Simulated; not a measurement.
# Scatterers in a linear Cu chain

Aim: how strongly do single defects scatter electrons in this chain?

Main program and level: unnamed code; DFT PBE, plane waves, PAW; relaxation of a chain's period, in the first sound run; inputs show where later runs differ.

## (1) Starting point

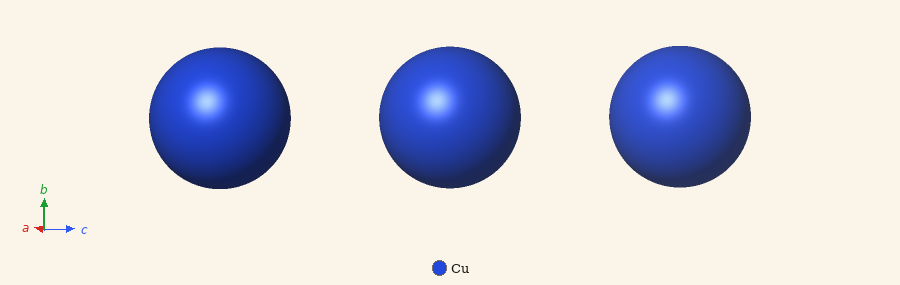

Start, viewed from the side, with the c axis across the page; copper blue. 1×1×2 cells are drawn. Some periodic images of atoms are drawn too.

The cell holds 1 atom: 1 Cu. Cell: a = 7.500 Å, b = 7.500 Å, c = 2.455 Å, α = 90.0°, β = 90.0°, γ = 90.0°. Vacuum lies along a and b. The structure's axis is c.

## (2) Relaxation of atoms and period

Band widths follow the bond lengths, so the chain is relaxed first. The atoms and the third cell vector are free; the box across stays fixed as vacuum. Moments are seeded so that a magnetic state can form if it lies lower. A Fermi-Dirac smearing is set since the result may be a metal. The pressure printed is a third of the stress's trace over the whole box, vacuum included; only the stress along the axis is relaxed.

The input, input.yaml:

```yaml
crystal:
  lattice:
    - [7.5, 0.0, 0.0]
    - [0.0, 7.5, 0.0]
    - [0.0, 0.0, 2.4552]
  atoms:
    - { symbol: Cu, position: [0.5, 0.5, 0.0], spin: 0.5 }
magnetization:
  spin_polarized: true
kpoints:
  mp_grid: { grid: [1, 1, 33] }
scf:
  occupations: { method: fermi_dirac, width: 0.05 }
hamiltonian:
  xc: pbe
relax:
  cell: { fix: [a, b, alpha, beta, gamma] }
  max_steps: 60
```

Started as:

```sh
dft run input.yaml --threads 4 --pin off --max-ram 8192MiB --backend cpu --events-out ev --progress --plain --runs-dir out
```

Numbers of over 12 decimals in the logs are rounded to 6 here.

The program printed:

```text
Engine: dft, x86_64-unknown-linux-gnu
Pseudopotentials: kind: paw
Pseudopotential: Cu, paw, valence charge 19, recommended cutoff 420 eV (normal), Cu.paw
Functional definition: PBE
  parameter kappa = 0.804
  parameter beta = 0.066725
  exchange = pbe_x(kappa = kappa, mu = beta*pi^2/3)
  correlation = pbe_c(beta = beta)
Crystal: 1 atoms, lattice volume = 138.105 Å³
Basis set: ecut = 420 eV, 2681 PW (Γ), exchange–correlation on 108×108×36 points (8 copies of the dense FFT grid, shifted against one another)
Bands: 14, of which v1, the nominal top of the filled ones, is band 10 counted from 1 (9 counted from 0)
Symmetry: 16 space group operations
Space group: P4/mmm (ITA 123), of the structure as read, at distance tolerance 5.2e-5 Å
Magnetic group: BNS 123.339 (UNI 999), of the structure as read, at distance tolerance 5.2e-5 Å
k-points: 17 of 33
Non-local potential: Cu, projectors of the file, l = 0: 3, l = 1: 2, l = 2: 3, l = 3: 1
PAW form: soft (Blöchl's): semilocal exchange-correlation on the pseudo side does not see the compensation charge
PAW one-centre angular grid: Cu, 590 points (default); XC on 64 Gauss nodes
Initial density: superposition of atomic densities (neutral atoms: chi_scale 0, normalization atom)
Starting moments: Σ|m| = 0.5 μB on 1 of 1 site
Initial wavefunctions: pseudopotential atomic-orbital guess
Functional: x = pbe(κ = 0.804, μ = 0.219515), c = pbe(β = 0.066725)
SCF iter   1: F=—  HF=-6623.284116 eV  |F-HF|=—  |Δ(HF+E_count)|=         —  Δρ=2.79e-2 (↑2.79e-2 ↓1.60e-2)  dr2=1.61e0  dr2_m=6.60e-2  M=0.288 μB ∫|m|=0.318 μB  β_m=0.30  ethr=3.10e-3  ⟨swp⟩=4.9  Hψ=2681  notcnv=0
preconditioner: auto → LDOS  [metal: Δε(μ)=0.035 eV  Ē_g=5.964 eV  σ=0.050 eV  W_gap=0.17  n_scr=20 (ndim 8)  ℏωp=10.5 eV  f_vac=0.741  D(μ)=2.49/eV (n_scr^D=12)]
spin=Collinear: LDOS preconditioning applied to the charge; magnetization (m = ρ↑ − ρ↓) channel mixes plain (no charge-response kernel on spin).
SCF iter   2: F=—  HF=-6623.107944 eV  |F-HF|=—  |Δ(HF+E_count)|=   1.76e-1  Δρ=1.58e-2 (↑1.58e-2 ↓7.00e-3)  dr2=1.21e-1  dr2_m=1.52e-1  M=0.153 μB ∫|m|=0.179 μB  β_m=0.30  ethr=3.10e-3  ⟨swp⟩=2.2  Hψ=1064  notcnv=0  defer=6
SCF iter   3: F=—  HF=-6623.110917 eV  |F-HF|=—  |Δ(HF+E_count)|=   2.97e-3  Δρ=1.20e-2 (↑1.20e-2 ↓5.46e-3)  dr2=6.50e-2  dr2_m=9.14e-2  M=0.143 μB ∫|m|=0.160 μB  β_m=0.30  ethr=6.35e-4  ⟨swp⟩=1.0  Hψ=470  notcnv=0  defer=6
SCF iter   4: F=—  HF=-6623.115980 eV  |F-HF|=—  |Δ(HF+E_count)|=   5.06e-3  Δρ=8.48e-3 (↑7.76e-3 ↓8.48e-3)  dr2=2.35e-3  dr2_m=8.29e-2  M=0.103 μB ∫|m|=0.112 μB  β_m=0.30  ethr=3.42e-4  ⟨swp⟩=2.0  Hψ=612  notcnv=0  defer=6
SCF iter   5: F=—  HF=-6623.129214 eV  |F-HF|=—  |Δ(HF+E_count)|=   1.32e-2  Δρ=6.92e-3 (↑6.05e-3 ↓6.92e-3)  dr2=7.07e-4  dr2_m=5.32e-2  M=0.085 μB ∫|m|=0.095 μB  β_m=0.30  ethr=1.24e-5  ⟨swp⟩=2.0  Hψ=804  notcnv=0  defer=6
SCF iter   6: F=—  HF=-6623.132485 eV  |F-HF|=—  |Δ(HF+E_count)|=   3.27e-3  Δρ=5.75e-3 (↑4.52e-3 ↓5.75e-3)  dr2=1.50e-3  dr2_m=3.33e-2  M=0.073 μB ∫|m|=0.082 μB  β_m=0.30  ethr=3.72e-6  ⟨swp⟩=2.4  Hψ=751  notcnv=0  defer=6
SCF iter   7: F=—  HF=-6623.134501 eV  |F-HF|=—  |Δ(HF+E_count)|=   2.02e-3  Δρ=4.21e-3 (↑4.21e-3 ↓2.30e-3)  dr2=3.55e-3  dr2_m=1.33e-2  M=0.084 μB ∫|m|=0.090 μB  β_m=0.30  ethr=3.72e-6  ⟨swp⟩=2.5  Hψ=872  notcnv=0  defer=6
SCF iter   8: F=—  HF=-6623.135035 eV  |F-HF|=—  |Δ(HF+E_count)|=   5.34e-4  Δρ=3.50e-3 (↑2.84e-3 ↓3.50e-3)  dr2=4.23e-4  dr2_m=1.27e-2  M=0.063 μB ∫|m|=0.071 μB  β_m=0.30  ethr=3.72e-6  ⟨swp⟩=2.0  Hψ=770  notcnv=0  defer=6
SCF iter   9: F=—  HF=-6623.135696 eV  |F-HF|=—  |Δ(HF+E_count)|=   6.61e-4  Δρ=2.70e-3 (↑2.25e-3 ↓2.70e-3)  dr2=1.95e-4  dr2_m=7.78e-3  M=0.058 μB ∫|m|=0.065 μB  β_m=0.30  ethr=2.23e-6  ⟨swp⟩=1.5  Hψ=593  notcnv=0  defer=6
Mixer restart at iter 9: flushing history
spin-set hold released at iteration 9 (site moments contracting): the magnetisation degrees of freedom join the quasi-Newton model from the next iteration; the mixer history was flushed
SCF iter  10: F=—  HF=-6623.136118 eV  |F-HF|=—  |Δ(HF+E_count)|=   4.22e-4  Δρ=2.16e-3 (↑1.82e-3 ↓2.16e-3)  dr2=1.30e-4  dr2_m=5.00e-3  M=0.053 μB ∫|m|=0.060 μB  β_m=0.53  ethr=1.03e-6  ⟨swp⟩=1.9  Hψ=649  notcnv=0  defer=6
SCF iter  11: F=—  HF=-6623.136971 eV  |F-HF|=—  |Δ(HF+E_count)|=   8.53e-4  Δρ=9.40e-4 (↑4.63e-4 ↓9.40e-4)  dr2=2.26e-4  dr2_m=6.21e-4  M=0.030 μB ∫|m|=0.034 μB  β_m=0.58  ethr=6.82e-7  ⟨swp⟩=2.1  Hψ=873  notcnv=0  defer=6
SCF iter  12: F=—  HF=-6623.137057 eV  |F-HF|=—  |Δ(HF+E_count)|=   8.64e-5  Δρ=3.59e-4 (↑3.59e-4 ↓2.49e-4)  dr2=1.13e-5  dr2_m=1.15e-4  M=0.021 μB ∫|m|=0.023 μB  β_m=0.76  ethr=6.82e-7  ⟨swp⟩=1.6  Hψ=593  notcnv=0  defer=6
SCF iter  13: F=—  HF=-6623.137137 eV  |F-HF|=—  |Δ(HF+E_count)|=   7.94e-5  Δρ=1.85e-4 (↑1.85e-4 ↓1.47e-4)  dr2=1.26e-6  dr2_m=3.48e-5  M=0.013 μB ∫|m|=0.014 μB  β_m=0.88  ethr=5.93e-8  ⟨swp⟩=2.0  Hψ=878  notcnv=0  defer=6
SCF iter  14: F=—  HF=-6623.137161 eV  |F-HF|=—  |Δ(HF+E_count)|=   2.39e-5  Δρ=1.69e-4 (↑1.69e-4 ↓8.82e-5)  dr2=5.78e-5  dr2_m=2.18e-6  M=0.004 μB ∫|m|=0.004 μB  β_m=0.88  ethr=6.64e-9  ⟨swp⟩=2.6  Hψ=990  notcnv=0  defer=6
SCF iter  15: F=—  HF=-6623.137155 eV  |F-HF|=—  |Δ(HF+E_count)|=   5.93e-6  Δρ=4.66e-5 (↑4.66e-5 ↓1.70e-5)  dr2=9.22e-7  dr2_m=1.27e-6  M=0.002 μB ∫|m|=0.002 μB  β_m=0.94  ethr=6.64e-9  ⟨swp⟩=2.0  Hψ=821  notcnv=0  defer=6
SCF iter  16: F=—  HF=-6623.137155 eV  |F-HF|=—  |Δ(HF+E_count)|=   6.28e-7  Δρ=1.03e-5 (↑1.03e-5 ↓3.99e-6)  dr2=4.07e-8  dr2_m=6.35e-8  M=0.000 μB ∫|m|=0.001 μB  β_m=0.92  ethr=5.26e-10  ⟨swp⟩=2.8  Hψ=1641  notcnv=0
SCF iter  17: F=—  HF=-6623.137155 eV  |F-HF|=—  |Δ(HF+E_count)|=   3.34e-8  Δρ=1.72e-6 (↑1.72e-6 ↓7.25e-7)  dr2=5.08e-9  dr2_m=3.93e-10  M=0.000 μB ∫|m|=0.000 μB  β_m=0.96  ethr=2.14e-10  ⟨swp⟩=3.1  Hψ=1274  notcnv=0
SCF iter  18: F=—  HF=-6623.137155 eV  |F-HF|=—  |Δ(HF+E_count)|=  3.86e-10  Δρ=3.67e-7 (↑8.37e-8 ↓3.67e-7)  dr2=1.60e-10  dr2_m=3.03e-11  M=-0.000 μB ∫|m|=0.000 μB  β_m=0.98  ethr=2.67e-11  ⟨swp⟩=2.5  Hψ=998  notcnv=0
SCF iter  19: F=-6623.137155 eV  HF=-6623.137155 eV  |F-HF|=3.64e-12  |Δ(HF+E_count)|=  7.28e-12  Δρ=1.76e-8 (↑1.55e-8 ↓1.76e-8)  dr2=7.22e-13  dr2_m=8.39e-14  M=0.000 μB ∫|m|=0.000 μB  ethr=1.00e-12  ⟨swp⟩=2.0  Hψ=916  notcnv=0
[...]
SCF iter  11: F=-6623.189093 eV  HF=-6623.189093 eV  |F-HF|=4.55e-12  |Δ(HF+E_count)|=   5.14e-8  Δρ=1.82e-6 (↑1.82e-6 ↓1.65e-6)  dr2=3.12e-10  dr2_m=3.51e-9  M=0.000 μB ∫|m|=0.000 μB  β_m=0.85  ethr=1.77e-11  ⟨swp⟩=2.1  Hψ=1753  notcnv=0
iter 12 did not close the SCF: its close was put off for a magnetic moment that had not settled (scf_convergence_deferred on its scf_iter line)
SCF iter  12: F=-6623.189093 eV  HF=-6623.189093 eV  |F-HF|=3.64e-12  |Δ(HF+E_count)|=   6.15e-9  Δρ=2.72e-7 (↑2.72e-7 ↓2.23e-7)  dr2=1.01e-11  dr2_m=7.09e-11  M=0.000 μB ∫|m|=0.000 μB  β_m=0.93  ethr=1.64e-12  ⟨swp⟩=1.5  Hψ=1631  notcnv=0
SCF iter  13: F=-6623.189093 eV  HF=-6623.189093 eV  |F-HF|=6.37e-12  |Δ(HF+E_count)|=  1.29e-10  Δρ=2.44e-8 (↑2.44e-8 ↓1.99e-8)  dr2=1.85e-13  dr2_m=5.27e-13  M=0.000 μB ∫|m|=0.000 μB  ethr=1.00e-12  ⟨swp⟩=1.6  Hψ=1436  notcnv=0
the starting moments were not kept: the SCF closed with an absolute magnetisation of 5.7e-6 μB, where they sum to 0.5 μB in size (1 site). That is at most 0.1 of that sum. Measured as dr2_m measures the in/out step, that magnetisation stands 8.7e-11 eV from none, at or under the dr2_threshold of 1.0e-7 eV: it is no larger than a step whose dr2_m would equal this threshold.
SCF 3 converged in 13 iterations: F = -6623.189093 eV  dr2 = 1.85e-13
relax step   3: F+E_penalty+E_count = -6623.18909343 eV  Δ(F+E_penalty+E_count) = -2.382e-2 eV  max|allowed force component| = 0.000e0 eV/Å  Δτ_max = 0.0000 Å  P = +0.039 GPa  Ω = 128.430 Å³  energy of the carried Pulay correction = +8.655e-4 eV  fix = [a, b, alpha, beta, gamma]  reactions: a -0.105, b -0.105 GPa  (13 SCF iters, dr2 threshold 1.00e-7 eV, accepted)
[...]
relax step   4: F+E_penalty+E_count = -6623.19009285 eV  Δ(F+E_penalty+E_count) = -9.994e-4 eV  max|allowed force component| = 0.000e0 eV/Å  Δτ_max = 0.0000 Å  P = -0.069 GPa  Ω = 129.518 Å³  energy of the carried Pulay correction = +7.664e-4 eV  fix = [a, b, alpha, beta, gamma]  reactions: a -0.105, b -0.105 GPa  (11 SCF iters, dr2 threshold 1.00e-7 eV, accepted)
Basis set: ecut = 420 eV, 2527 PW (Γ), exchange–correlation on 108×108×32 points (8 copies of the dense FFT grid, shifted against one another)
Initial wavefunctions: pseudopotential atomic-orbital guess (no wavefunctions were taken with the density)
iter 1 solved again at ethr=1.88e-7 eV; its pass at ethr=3.10e-3 eV (dr2=3.57e-5 eV) is discarded
SCF iter   1: F=—  HF=-6623.189222 eV  |F-HF|=—  |Δ(HF+E_count)|=         —  Δρ=4.41e-5 (↑4.41e-5 ↓4.41e-5)  dr2=1.60e-6  dr2_m=1.04e-12  M=0.000 μB ∫|m|=0.000 μB  β_m=0.30  ethr=1.88e-7  ⟨swp⟩=3.1  Hψ=4012  notcnv=0
preconditioner: auto → Resta (q_TF=auto, 1.981 Å⁻¹)  ε∞=3.4  [insulator: Δε(μ)=0.126 eV  Ē_g=6.977 eV  σ=0.050 eV  W_gap=0.55  n_scr=20 (ndim 8)  ℏωp=10.8 eV  f_vac=0.754  D(μ)=1.69/eV (n_scr^D=8)  ε∞_Penn≈3.4  vacuum switching on, ρ_ref=3.5e-3 e/Å³]
spin=Collinear: Resta preconditioning applied to the charge; magnetization (m = ρ↑ − ρ↓) channel mixes plain (no charge-response kernel on spin).
SCF iter   2: F=—  HF=-6623.189230 eV  |F-HF|=—  |Δ(HF+E_count)|=   7.99e-6  Δρ=5.99e-5 (↑5.99e-5 ↓5.99e-5)  dr2=9.88e-6  dr2_m=1.08e-12  M=0.000 μB ∫|m|=0.000 μB  β_m=0.30  ethr=8.41e-9  ⟨swp⟩=2.0  Hψ=758  notcnv=0
SCF iter   3: F=—  HF=-6623.189230 eV  |F-HF|=—  |Δ(HF+E_count)|=   6.48e-7  Δρ=2.41e-5 (↑2.41e-5 ↓2.41e-5)  dr2=3.98e-7  dr2_m=1.17e-12  M=0.000 μB ∫|m|=0.000 μB  β_m=0.21  ethr=8.41e-9  ⟨swp⟩=2.0  Hψ=666  notcnv=0
SCF iter   4: F=—  HF=-6623.189231 eV  |F-HF|=—  |Δ(HF+E_count)|=   5.90e-7  Δρ=1.16e-5 (↑1.16e-5 ↓1.16e-5)  dr2=9.41e-8  dr2_m=1.07e-12  M=0.000 μB ∫|m|=0.000 μB  β_m=0.68  ethr=2.10e-9  ⟨swp⟩=2.6  Hψ=764  notcnv=0
SCF iter   5: F=—  HF=-6623.189231 eV  |F-HF|=—  |Δ(HF+E_count)|=   2.32e-7  Δρ=3.54e-6 (↑3.49e-6 ↓3.54e-6)  dr2=3.52e-8  dr2_m=1.01e-12  M=0.000 μB ∫|m|=0.000 μB  β_m=0.84  ethr=4.95e-10  ⟨swp⟩=2.2  Hψ=776  notcnv=0
SCF iter   6: F=—  HF=-6623.189231 eV  |F-HF|=—  |Δ(HF+E_count)|=   4.68e-9  Δρ=3.70e-7 (↑3.70e-7 ↓3.25e-7)  dr2=3.02e-10  dr2_m=8.16e-13  M=0.000 μB ∫|m|=0.000 μB  β_m=0.86  ethr=1.85e-10  ⟨swp⟩=2.5  Hψ=672  notcnv=0
SCF iter   7: F=—  HF=-6623.189231 eV  |F-HF|=—  |Δ(HF+E_count)|=   6.45e-8  Δρ=1.11e-7 (↑1.11e-7 ↓6.62e-8)  dr2=2.12e-11  dr2_m=7.05e-13  M=0.000 μB ∫|m|=0.000 μB  β_m=0.93  ethr=1.59e-12  ⟨swp⟩=2.0  Hψ=578  notcnv=0
SCF iter   8: F=-6623.189231 eV  HF=-6623.189231 eV  |F-HF|=5.46e-12  |Δ(HF+E_count)|=  3.64e-12  Δρ=3.21e-8 (↑1.24e-8 ↓3.21e-8)  dr2=4.03e-13  dr2_m=5.76e-13  M=0.000 μB ∫|m|=0.000 μB  ethr=1.00e-12  ⟨swp⟩=4.2  Hψ=1562  notcnv=0
the starting moments were not kept: the SCF closed with an absolute magnetisation of 4.5e-6 μB, where they sum to 0.5 μB in size (1 site). That is at most 0.1 of that sum.
SCF 5 converged in 8 iterations: F = -6623.189231 eV  dr2 = 4.03e-13
relax step   5: F+E_penalty+E_count = -6623.18923095 eV  Δ(F+E_penalty+E_count) = +8.619e-4 eV  max|allowed force component| = 0.000e0 eV/Å  Δτ_max = 0.0000 Å  P = -0.068 GPa  Ω = 129.518 Å³  fix = [a, b, alpha, beta, gamma]  reactions: a -0.103, b -0.103 GPa  stress off target by 1.80e-3 GPa on what of the cell is left free  SCF on the basis re-selected at this cell (its energy is not comparable with the rows above)  (8 SCF iters)
basis re-selected at this cell: Δ(F+E_penalty+E_count) = +8.619e-4 eV, ΔP = +0.001 GPa vs the last step (what re-selecting the basis moved, of the pressure what is left beyond the Pulay correction that the steps carried, after the strain that the cell walked since its last selection, with what the two solves' SCF thresholds leave and, on support functions, any second-order correction that the steps lacked; it is no measure of the basis error at this ecutwfc). The dense FFT grid was sized anew with the basis: this SCF ran on 54×54×16 points, the steps before it on 54×54×18, so part of this shift can come from that change (see relax.cell in the input reference). [rest of the remark cut]
SCF converged after 8 iterations
Magnetization: 0.0000 μB (9.5000 up, 9.5000 down)
Absolute magnetization: 0.0000 μB (∫|ρ↑−ρ↓|, with the PAW one-centre terms)
Spin contamination: 0.0000 ħ² per cell (⟨S²⟩ above its minimum at these occupations)
Per-site moments (μB) at R_I (Å): [(4.368966265382911e-6, 0.949796)]
Free energy (F): -6623.189231 eV
Harris-Foulkes:  -6623.189231 eV  (|F-HF|=5.46e-12)
Internal energy: -6623.174090 eV  (E = F + TS)
E sigma→0 (E₀):  -6623.181661 eV
Entropy (-TS):   -0.015141 eV (-15.141 meV/atom)
Fermi energy:    -3.260736 eV
--- Per-component energies (eV) ---
  E_band       = -701.859520
  E_kinetic    = 300.085051
  E_local      = -9200.138429  (includes V_loc(G=0)·N_el)
  E_nonlocal   = 401.133049
  E_hartree    = 4189.371772
  E_xc         = -85.896942
  E_vxc        = -110.450813  (∫ρ·V_xc dr)
  E_paw        = -1673.318171  (= ΣΔE_a)
  E_vpaw       = -471.232125  (= ΣTr[D̂ρ^β])
  E_aug_tail   = 0.000271  (compensation charges beyond the density's cutoff)
  E_ewald      = -554.410692
  E_smearing   = -0.015141  (= −TS)
  E_closure    = 0.000000  (closes the sum)
  Σ components = -6623.189231   (vs F -6623.189231, Δ=0.00e0)
--- Forces (eV/Å), atoms counted from 1 ---
  atom   1  Cu     0.00000000    -0.00000000     0.00000000
  max |Σ_I F_I| component: 1.77e-28 eV/Å
--- Stress (GPa, compression-positive) ---
       -0.103188       0.000000       0.000000
        0.000000      -0.103188       0.000000
        0.000000       0.000000       0.001800
  P = ⅓ Tr σ = -0.0682 GPa (-0.682 kbar)
--- Relaxed structure (4 steps of the walk, 4 accepted, 1 SCFs on fresh bases) ---
  F+E_penalty+E_count = -6623.18923095 eV   max|allowed force component| = 0.000e0 eV/Å   (the final SCF, on the basis selected at the relaxed cell)
  cell:  # Å, volume = 129.5176 Å³
    - [7.5, 0.0, 0.0]
    - [0.0, 7.5, 0.0]
    - [0.0, 0.0, 2.302535]
  atoms:
    - { symbol: Cu, position: [0.5, 0.5, 0.0] }
```

Wall time 5.3 s (4 threads of Intel Xeon 6975P-C (Granite Rapids), shared host); peak memory 0.48 GiB.

Relaxation path:

```tsv
step	energy less that of the first step (eV)	largest force component (eV/Å)	pressure (GPa)	volume (Å³)
1	0.0000	0.0000	-0.65	138.10
2	-0.0281	0.0000	-0.50	135.16
3	-0.0519	0.0000	0.04	128.43
4	-0.0529	0.0000	-0.07	129.52
5*	-0.0521	0.0000	-0.07	129.52
```

Relaxation steps marked * repeat the geometry before them on a plane-wave basis chosen anew for their cell, so energy and pressure can jump there.

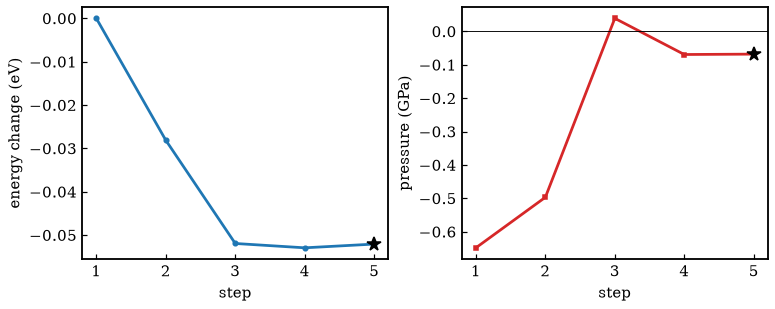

Energy and pressure along the relaxation. Stars mark steps on a basis chosen anew.

```tsv
cell as run	before	after	change
c (Å)	2.455	2.303	-6.2 %
```

Final coordinates:

```xyz
1
Lattice="7.5000 0.0000 0.0000 0.0000 7.5000 0.0000 0.0000 0.0000 2.3025" Properties=species:S:1:pos:R:3
Cu    3.7500    3.7500    0.0000
```

Numbers from this step:

```
energy at zero smearing    : -6623.1817 eV
cell length along the wire : 2.303 Å
```

The cell's length comes to 2.303 Å with no moment.

(Continued in part 2 of 5.)

[Logs are printed without paths, hosts, clocks, repeated set-up lines and the standing remarks that a program may print on its own settings, such as how far it seeks lower states.]

[Hosts, paths, dates, database ids (printed as entryN), source tags and the programs' standing remarks are cut or masked in the printed files.]
